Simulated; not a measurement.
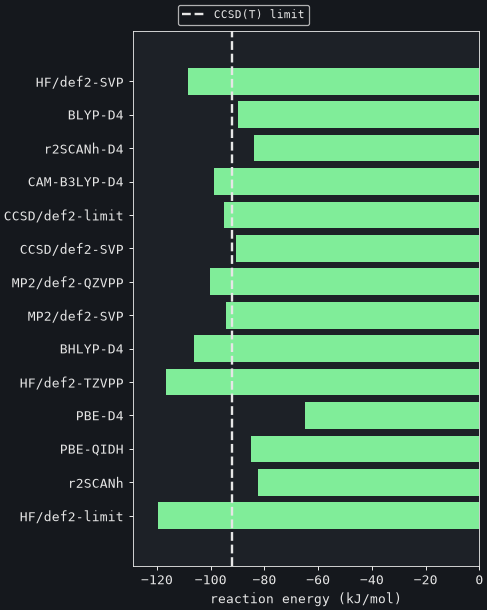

Electronic reaction energy of Si₂H₆ ([SiH3][SiH3]) + C₂H₆OSi (CC[Si]O) [singlet] → C₂H₈OSi₂ (CC[Si]O[SiH3]) [singlet] + SiH₄ ([SiH4]) (SMILES in brackets) at several levels (functionals in def2-TZVPP unless a basis is named), isolated molecules at PBE0-D4 triple-zeta geometries, minima by their frequencies, no zero-point or thermal terms. The line is frozen-core CCSD(T) at the basis limit (MP2 extrapolated from triple and quadruple zeta, plus CCSD(T) less MP2 in a smaller set). PBE-QIDH holds a correlation term that converges slowly with the basis, so part of the distance to the limit is basis error. No dispersion term is added to PBE-QIDH and r2SCANh. The distance of HF/def2-SVP, CCSD/def2-SVP, MP2/def2-QZVPP and MP2/def2-SVP to the limit includes basis error.

Question: Which level comes closest to the line (CCSD(T) limit), and which misses most?

Answer: Closest CCSD/def2-SVP (−90.7 kJ/mol), against −91.9 kJ/mol; farthest HF/def2-limit (−119.5 kJ/mol).

Question: What range do the values span, the line included?

Answer: From −119.5 kJ/mol (HF/def2-limit) to −64.8 kJ/mol (PBE-D4).

Caveats: one conformer of each flexible molecule.
